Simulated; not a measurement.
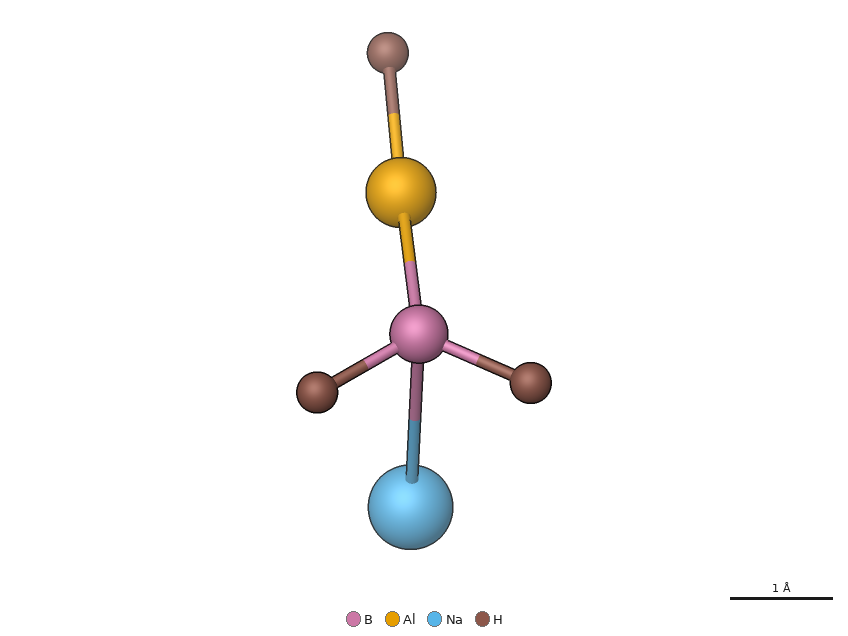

Source: calculation with the program.

Rendered structure (ball-and-stick style). Every bond is drawn as one stick, whatever its order.

Count the atoms of each element.

AlBH3Na, 6 atoms: 1 aluminium, 1 boron, 3 hydrogen and 1 sodium.

Count the bonded pairs by element.

2 B–H, 1 Al–B, 1 Al–H, 1 B–Na. Sticks follow a distance rule.

The run behind this (6 atoms in its input) took 30 s (wall time) on 2 threads of Arm Neoverse V2. The host was shared, so the time is rough. The program was a development build.
